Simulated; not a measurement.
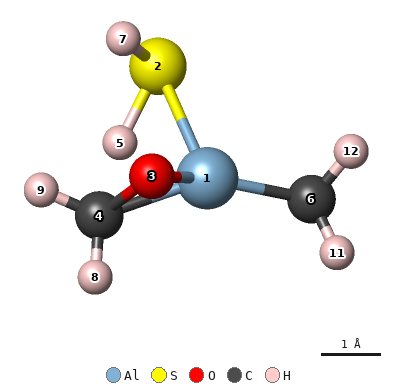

C$_{2}$H$_{7}$AlOS, before the constrained relaxation. The picture is a ball-and-stick view, seen from a free direction.

The reaction that was planned forms S2–H5, Al1–C4 and breaks Al1–S2, C4–H5 (atoms numbered from 1 in input order).

Theory: RKS PBE0-D4/def2-SVP.

Input
```yaml
crystal:
  periodic: [false, false, false]
  atoms:
    - {symbol: Al, position_ang: [-0.118000, -0.250300, -0.270700]}
    - {symbol: S, position_ang: [1.265800, 1.813000, -0.114900]}
    - {symbol: O, position_ang: [1.003800, -1.490000, -0.126400]}
    - {symbol: C, position_ang: [0.778500, -1.022600, 1.326600]}
    - {symbol: H, position_ang: [0.898300, 0.863300, 0.965800]}
    - {symbol: C, position_ang: [-1.789100, 0.350200, -1.128100]}
    - {symbol: H, position_ang: [2.349700, 1.082200, -0.352400]}
    - {symbol: H, position_ang: [0.205100, -1.805800, 1.831300]}
    - {symbol: H, position_ang: [1.763300, -0.972800, 1.799700]}
    - {symbol: H, position_ang: [-2.199200, 1.231800, -0.630000]}
    - {symbol: H, position_ang: [-2.558700, -0.425000, -1.130500]}
    - {symbol: H, position_ang: [-1.599400, 0.625900, -2.170500]}
basis:
  gaussian: {orbitals: def2-SVP}
hamiltonian: {xc: pbe0, dispersion: d4}
relax: {f_tol: 0.04, max_steps: 150, escape_saddle: false, constraints: [{distance: [1, 4]}, {distance: [0, 3]}, {distance: [0, 1]}, {distance: [3, 4]}]}
```

Run as
```bash
dft run in.yaml --threads 8 --pin off --events-out ev --progress --plain --max-ram 19148MiB
```

Predict the outcome.

The energy falls by 4.82 kcal/mol in 7 geometry steps. The largest force component left free by the constraints goes from 1.8 to 0.025 eV/Å. The atom that moves furthest after the best rigid fit is S2 (0.18 Å). By element the largest moves are S 0.18 Å, Al 0.14 Å, H 0.13 Å, C 0.11 Å, O 0.06 Å. Near-neighbour distances that change, for instance: O3–C4 1.543 → 1.452 Å, Al1–O3 1.678 → 1.742 Å, Al1–C6 1.972 → 1.933 Å, S2–H7 1.329 → 1.353 Å. Bond angles that change, for instance: S2–Al1–C6 104.2° → 113.9°, O3–C4–H8 107.1° → 113.4°, O3–Al1–C6 146.0° → 140.1°. The run took 9.5 s on 8 threads of Arm Neoverse V2, with other jobs on the host.

Final geometry:

```xyz
12

Al   -0.1410   -0.1161   -0.2747
S     1.3952    1.8219    0.0097
O     0.9905   -1.4354   -0.1574
C     0.7623   -1.0572    1.2253
H     0.9897    0.8453    1.0522
C    -1.8130    0.3312   -1.1351
H     2.4092    1.0038   -0.3536
H     0.1679   -1.7973    1.7901
H     1.7006   -0.8612    1.7748
H    -2.2691    1.2232   -0.6778
H    -2.5295   -0.5009   -1.0477
H    -1.6627    0.5426   -2.2058
```

After the run, drawn alike:

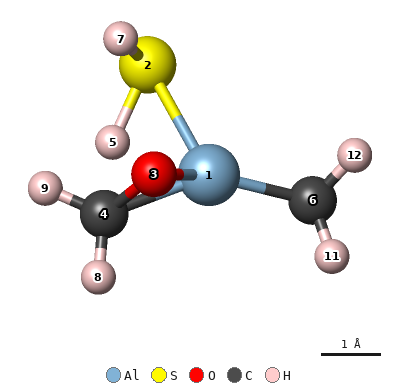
